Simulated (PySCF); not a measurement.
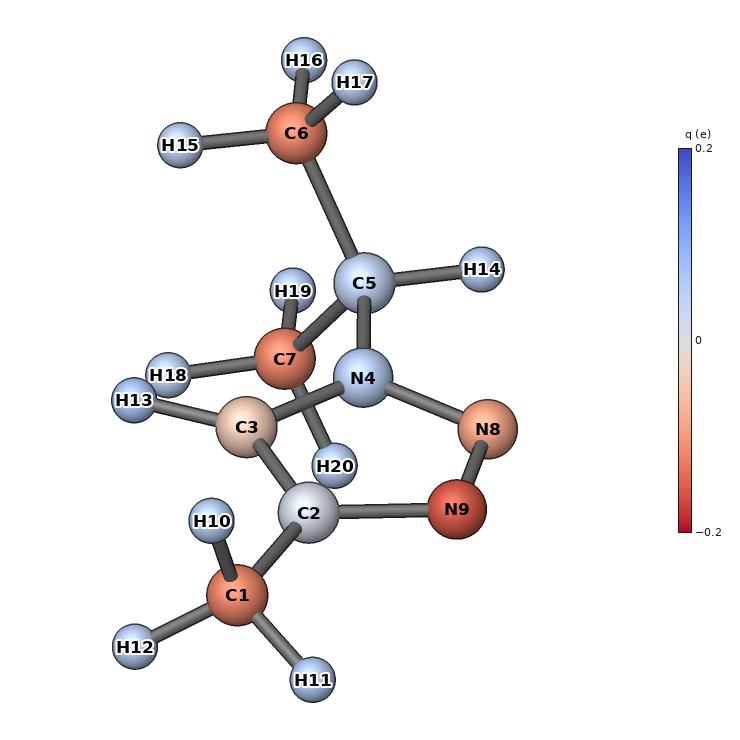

Atoms are coloured by their Hirshfeld charges. The computed structure is the end point of a GFN2-xTB optimisation. No frequency run is at hand to confirm it as a minimum. Method: PBE0/pcSseg-1, gas phase (PySCF 2.14.0).

Give the Hirshfeld charges atom by atom.

| atom | value (e) |
| --- | --- |
| C1 | −0.12 |
| C2 | 0.01 |
| C3 | −0.04 |
| N4 | 0.05 |
| C5 | 0.04 |
| C6 | −0.12 |
| C7 | −0.12 |
| N8 | −0.09 |
| N9 | −0.15 |
| H10 | 0.05 |
| H11 | 0.05 |
| H12 | 0.05 |
| H13 | 0.06 |
| H14 | 0.05 |
| H15 | 0.04 |
| H16 | 0.05 |
| H17 | 0.05 |
| H18 | 0.04 |
| H19 | 0.05 |
| H20 | 0.05 |

The PBE0/pcSseg-1 NMR shielding run behind this (20 atoms in its input) took 1.7 min on one thread (processor not recorded).
